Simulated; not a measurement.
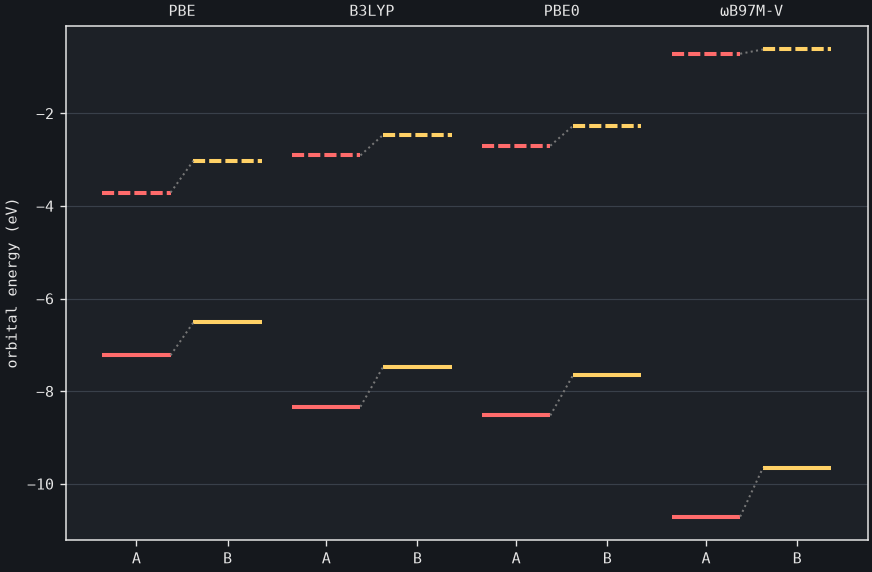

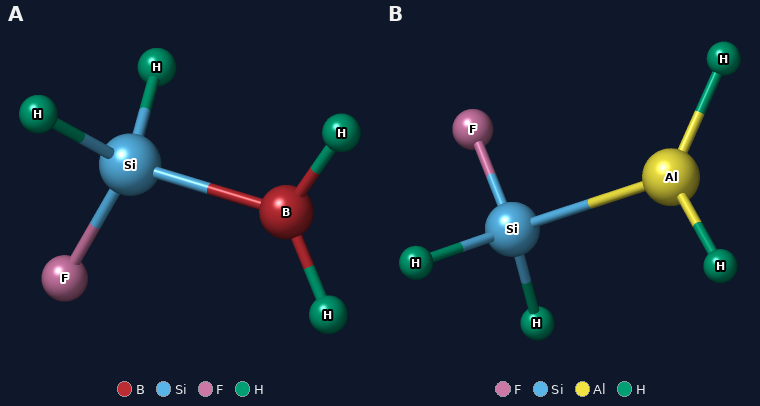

One change: A, BSiH₄F (SMILES B[SiH2]F), becomes B, AlSiH₄F (SMILES F[SiH2][AlH2]). BH₂ on Si is replaced by AlH₂. HOMO (solid) and LUMO (dashed) computed in def2-TZVPP at PBE0-D4/def2-TZVP geometries, both minima by their frequencies, gas phase.

What does the change do to HOMO and LUMO?

Answer. PBE: the HOMO rises by 0.71 eV, the LUMO rises by 0.69 eV, and the separation goes from 3.51 to 3.49 eV. B3LYP: the HOMO rises by 0.87 eV, the LUMO rises by 0.45 eV, and the separation goes from 5.43 to 5.01 eV. PBE0: the HOMO rises by 0.87 eV, the LUMO rises by 0.43 eV, and the separation goes from 5.82 to 5.38 eV. ωB97M-V: the HOMO rises by 1.05 eV, the LUMO rises by 0.09 eV, and the separation goes from 10.00 to 9.03 eV.

Do the functionals agree on the effect?

Answer. They agree on the direction for both levels; the HOMO shift lies between 0.71 and 1.05 eV and the LUMO shift between 0.09 and 0.69 eV, while the separations themselves differ by up to 6.5 eV between functionals.
